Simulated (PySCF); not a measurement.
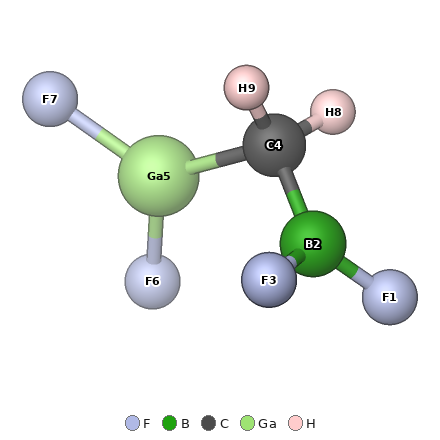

CH₂BF₄Ga, SMILES FB(F)[CH2][Ga]([F])[F], singlet. Vertical core-electron binding energies by ΔSCF (PBE, pcX-2 on the ionised atom, pcseg-1 elsewhere, spin-free X2C; PySCF 2.14.0, at a PBE0-D3(BJ)/def2-SVP geometry (no frequency check)), gas phase, against the vacuum level. One atom of each kind was ionised; within a panel, areas follow the number of like atoms, each panel is scaled alone, Gaussians of 0.4 eV full width. Only the regions named are shown.

### Predict the F 1s, C 1s and B 1s photoelectron lines.

```
level   atoms  binding energy (eV)
 F 1s  F1, F3                692.7
 F 1s  F6, F7                690.4
 C 1s      C4                290.6
 B 1s      B2                199.0
```

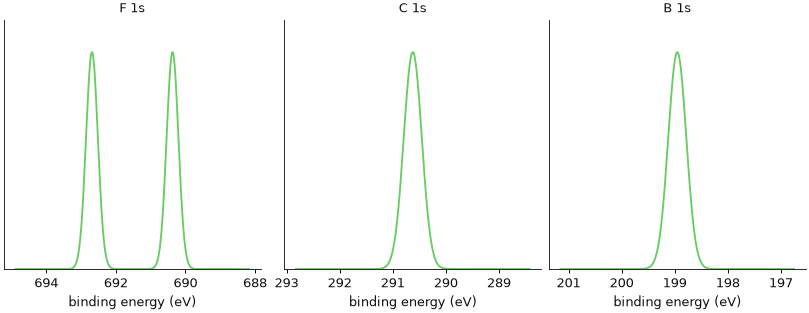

Note: one conformer of a flexible molecule.

Time and hardware: the PySCF run behind this (9 atoms in its input) took 14 s of wall time on one thread of Arm Neoverse V2, with a peak memory of 0.58 GiB. The host was shared with other jobs.
